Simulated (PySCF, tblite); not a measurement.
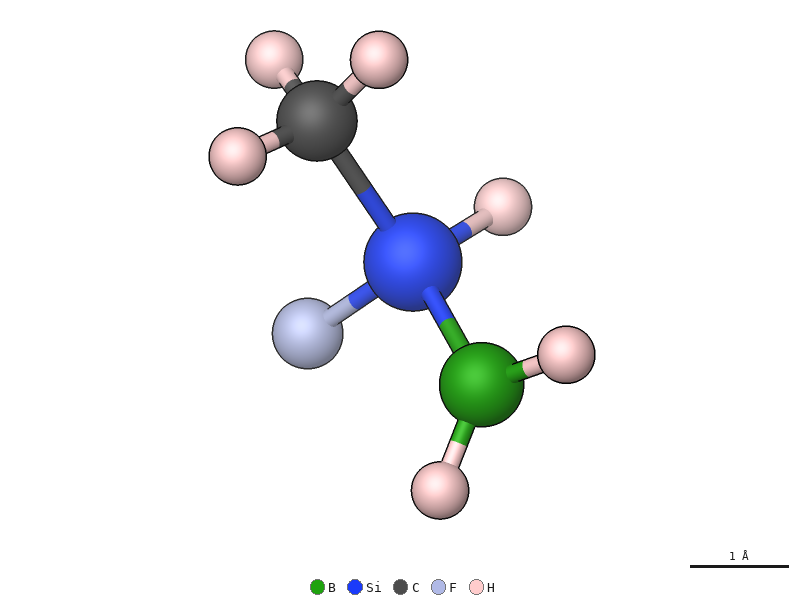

The picture shows a molecular structure as a ball-and-stick model.

The geometry was computed by an optimisation with GFN2-xTB. A GFN2-xTB frequency run at this geometry shows a minimum.

**What is the molecular formula?**

CH₆BFSi, 10 atoms: 1 carbon, 6 hydrogen, 1 boron, 1 fluorine and 1 silicon.

**Name some functional groups or characteristic bonds that it holds.**

Among them: Si–H bond, B–H bond.

More results for the same structure follow; atom numbers are the same in all pictures, views and colours differ.

**Symmetry**

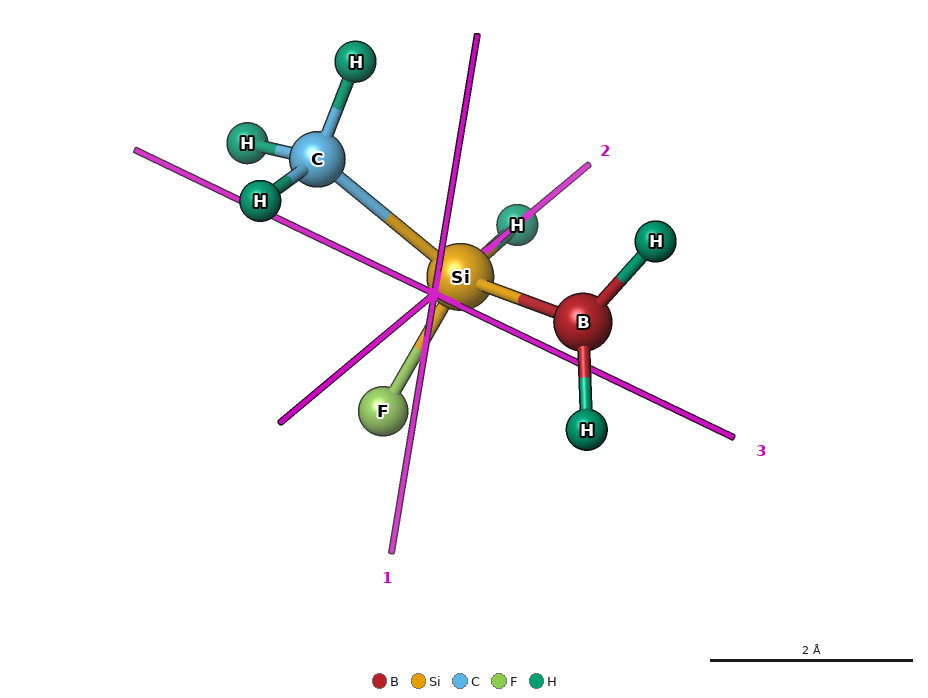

The three principal axes of inertia are drawn and numbered. Atoms fade into the background with distance from the viewer. A GFN2-xTB frequency run at this geometry shows a minimum. Masses are those of the most abundant isotopes; constants are for the rigid equilibrium geometry.

**Which line is the a axis (least moment of inertia), which b and which c?**

a is line 3, b is line 1, c is line 2; the moments are 81.1, 93.4, 150 u Å².

**What kind of rotor is it, and what are its rotational constants in MHz?**

An asymmetric top (C1): A = 6228, B = 5412, C = 3371 MHz. Ray's parameter κ is 0.43, nearer the oblate limit.

**NMR shielding**

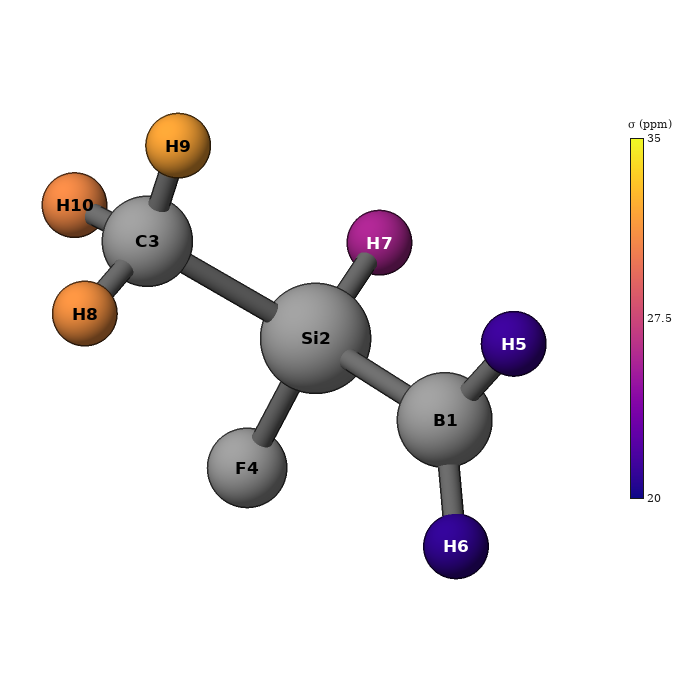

Atoms are coloured by their isotropic NMR shieldings (H only, the others grey). A GFN2-xTB frequency run at this geometry shows a minimum. Properties computed with GIAO PBE0/pcSseg-1 NMR shielding, non-relativistic, gas phase (PySCF 2.14.0).

Give the isotropic NMR shieldings of the H atoms atom by atom.

| atom | σ (ppm) |
| --- | --- |
| H5 | 21.35 |
| H6 | 21.00 |
| H7 | 25.84 |
| H8 | 31.18 |
| H9 | 31.90 |
| H10 | 30.82 |

**Excitation**

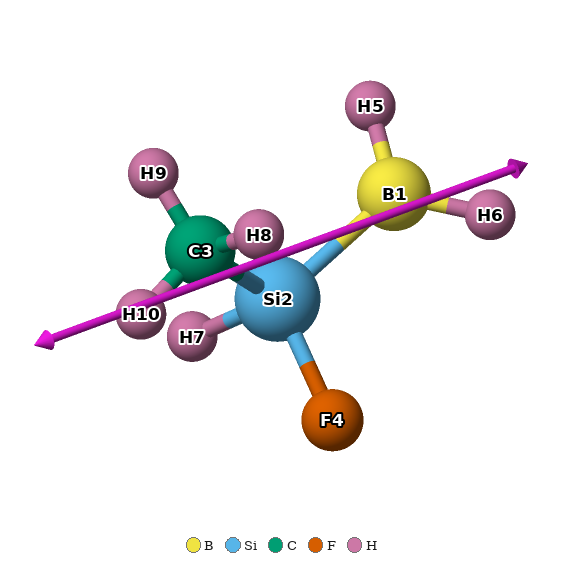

The double arrow shows the direction of the transition dipole to excited singlet state 2 (its length means nothing). A GFN2-xTB frequency run at this geometry shows a minimum. Properties computed with TDDFT B3LYP/def2-SVPD, vertical, gas phase, core orbitals frozen in the response (PySCF 2.14.0).

**How is the transition polarised?**

Close to the long direction B1···C3.

**Where does the transition lie, and how strong is it?**

5.10 eV (243 nm), oscillator strength 0.062, mainly HOMO−1 → LUMO (weight 0.97); transition dipole 1.79 D.

**Polarisability**

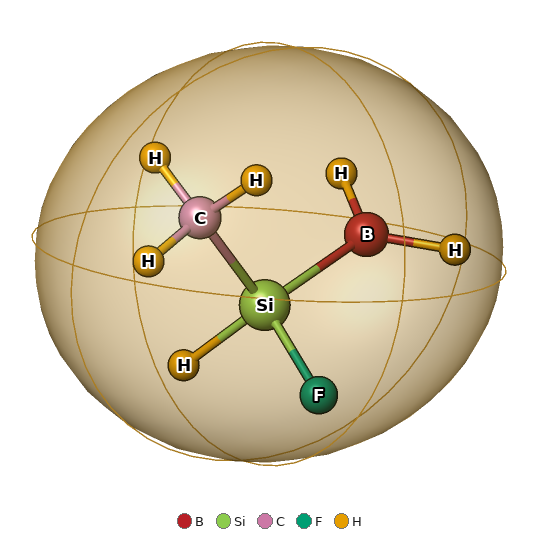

The ellipsoid shows the static dipole polarisability: its half-axes are proportional to the principal values. A GFN2-xTB frequency run at this geometry shows a minimum. Method: B3LYP/def2-SVPD (PySCF 2.14.0).

**Give the principal values, the mean and the anisotropy.**

Principal values 48.2, 51.0, 63.8 bohr³; mean 54.3 bohr³ (8.05 Å³); anisotropy 14.5 bohr³, so the longest axis is 1.33 times the shortest.

The geometry is semi-empirical. Around B, Si such bond lengths and angles can be off by a tenth of an ångström or more and by several degrees, and values that hang on the shape move with them.

Wall-clock times with 10 atoms in the input: PBE0/pcSseg-1 NMR shielding in PySCF, 10 s; TDDFT B3LYP/def2-SVPD in PySCF, 13 s. They ran on one thread of Arm Neoverse V1. The times give a sense of scale, and aren't a controlled comparison. The hosts were shared with other jobs.
